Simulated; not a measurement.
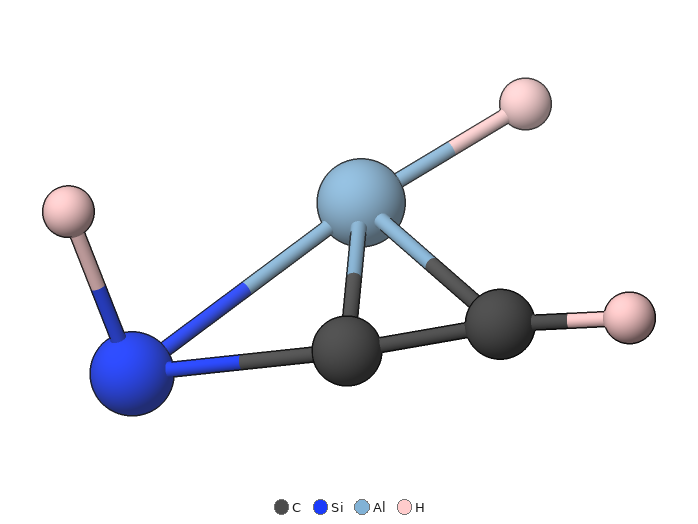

Rendered structure (ball-and-stick style). Every bond is drawn as one stick, whatever its order.

Computed geometry: PBE0-D4/def2-TZVP optimisation. No frequency run is at hand to confirm it as a minimum.

Count the atoms of each element.

Answer. C₂H₃AlSi, 7 atoms: 2 carbon, 3 hydrogen, 1 aluminium and 1 silicon.

How many sets of symmetry-equivalent atoms are there?

Answer. 7: 1 C, 1 Si, 1 Al, 1 C, 1 H, 1 H, 1 H.

How many bonds of each kind are drawn?

Answer. 2 C–Al, 1 C–Si, 1 Al–H, 1 Al–Si, 1 C–C, 1 Si–H, 1 C–H. Sticks follow a distance rule.

Give the symmetry (Schoenflies symbol).

Answer. C1.

The parts below concern this one geometry. Atoms keep their numbers from picture to picture.

## Geometry

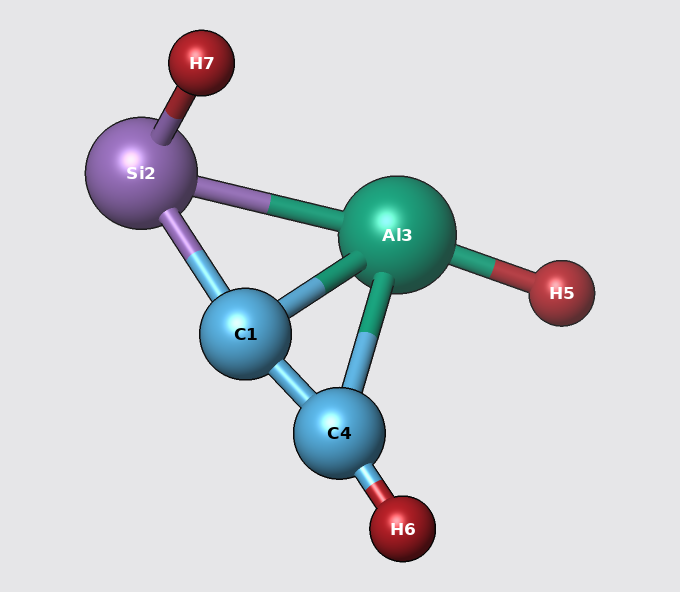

Numbered structure. No frequency run is at hand to confirm it as a minimum.

List the bonds and their lengths.

```csv
bond,length (Å)
C1–Si2,1.922
C1–Al3,2.055
C1–C4,1.238
Si2–Al3,2.394
Si2–H7,1.528
Al3–C4,2.346
Al3–H5,1.582
C4–H6,1.069
```

## Electronic properties

No frequency run is at hand to confirm it as a minimum. Method: RKS PBE0-D4/def2-TZVPP.

What is the HOMO energy (Kohn–Sham orbital)?

Answer. −6.15 eV.

Estimate the dispersion correction.

Answer. −14.8 kJ/mol.

What is the LUMO energy (Kohn–Sham orbital)?

Answer. −1.55 eV.

## Dipole moment

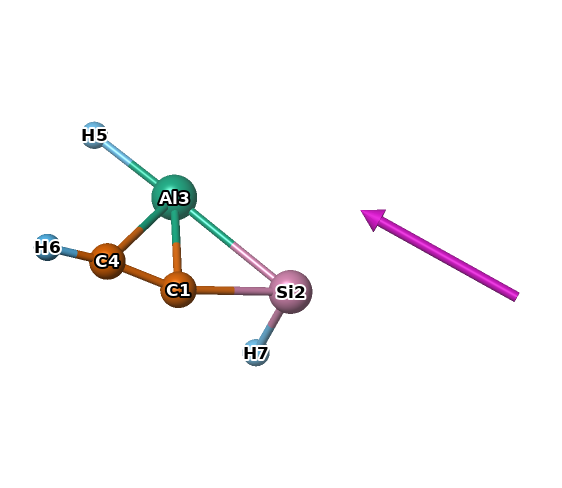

The arrow beside the molecule shows the direction of the dipole moment, from the negative to the positive end (its length means nothing). No frequency run is at hand to confirm it as a minimum. Properties computed with RKS PBE0-D4/def2-TZVP.

Estimate the dipole moment.

Answer. 3.02 D; it points from the side of Si2, H7 to the side of H5 (the outermost atoms at the two ends).

## Charges

The questions are on Mulliken charges. No frequency run is at hand to confirm it as a minimum. Method: RKS PBE0-D4/def2-TZVP.

Which atom carries the highest charge (most positive or least negative)?

Answer. Al3 (0.29 e).

And the lowest?

Answer. C4 (−0.20 e).

List the Mulliken charges.

```json
{"atom": "C1", "value (e)": "−0.09"}
{"atom": "Si2", "value (e)": "−0.13"}
{"atom": "Al3", "value (e)": "0.29"}
{"atom": "C4", "value (e)": "−0.20"}
{"atom": "H5", "value (e)": "−0.05"}
{"atom": "H6", "value (e)": "0.20"}
{"atom": "H7", "value (e)": "−0.01"}
```

Mulliken values depend strongly on the basis set and can even reverse the polarity of a bond.

Wall time of the runs with 7 atoms in the input: PBE0-D4/def2-TZVPP, 3.1 s; PBE0-D4/def2-TZVP, 30 s. They ran on 2 threads of Arm Neoverse V1. Launch command: `dft run in.yaml --threads 2 --pin off --events-out ev --progress --plain --max-ram 4352MiB`. This isn't a like-for-like benchmark. The hosts were shared, and the program was a development build.
